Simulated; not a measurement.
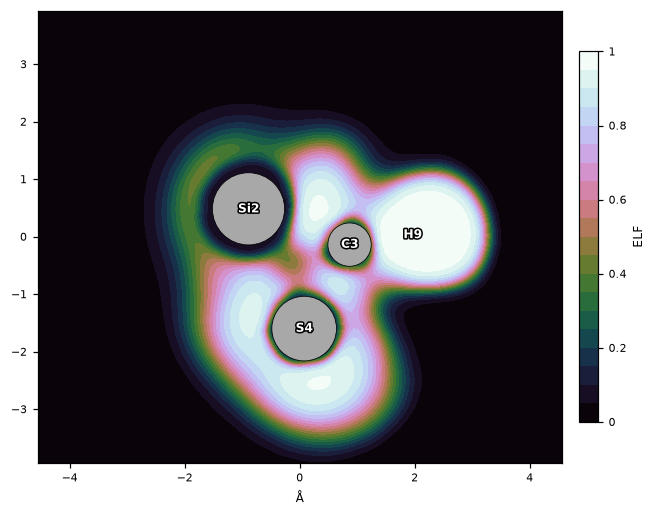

The picture shows: C2H5SSi (charge +1). ELF on the plane of atoms S4, C3 and H9. Grey discs cover the atomic cores.

All numbers below come from RKS PBE/cc-pVDZ.

The calculation's input:

```
crystal:
  periodic: [false, false, false]
  atoms:
    - { symbol: C, position_ang: [0.02911, 0.1345, -1.42972] }
    - { symbol: Si, position_ang: [-0.20208, -0.76741, 0.19132] }
    - { symbol: C, position_ang: [0.06779, 0.2267, 1.76573] }
    - { symbol: S, position_ang: [-0.10192, -0.46563, 3.23263] }
    - { symbol: H, position_ang: [-0.1513, -0.50824, -2.29444] }
    - { symbol: H, position_ang: [-0.64985, 0.98762, -1.50646] }
    - { symbol: H, position_ang: [1.04399, 0.52993, -1.52013] }
    - { symbol: H, position_ang: [-0.56931, -2.16582, 0.35118] }
    - { symbol: H, position_ang: [0.34047, 1.27962, 1.71575] }
total_charge: 1
basis:
  gaussian: { orbitals: cc-pVDZ }
hamiltonian:
  xc: pbe
relax:
  f_tol: 0.015
  max_steps: 40
output:
  orbitals: {}
```

Command:

```sh
dft run input.yaml --threads 1 --pin off --max-ram 2048MiB --backend cpu --events-out ev --progress --plain --runs-dir out
```

The fields are those of the run's last geometry, not of the input's.

### What do the fields say about this system?

Atoms in the plane: Si, C, S and H.
C–S (1.66 Å): the ELF peaks at about 0.85 between the atoms (localised, covalent bonding).
C–Si (1.86 Å): the ELF peaks at about 0.90 between the atoms; localised, covalent bonding.
Si–S (2.30 Å): the ELF peaks at about 0.70 between the atoms.
C–H (1.11 Å): the ELF climbs to about 1 towards the hydrogen, as it does in any bond to H: a covalent bond by its length.
The ELF also peaks beside S4, away from the bonds: lone-pair regions.

Run time: the PBE/cc-pVDZ relaxation behind this (9 atoms in its input) took 66 s (wall time) on one thread of Intel Xeon at 2.7 GHz, with a peak memory of 0.14 GiB. The host was shared, and the program was a development build.
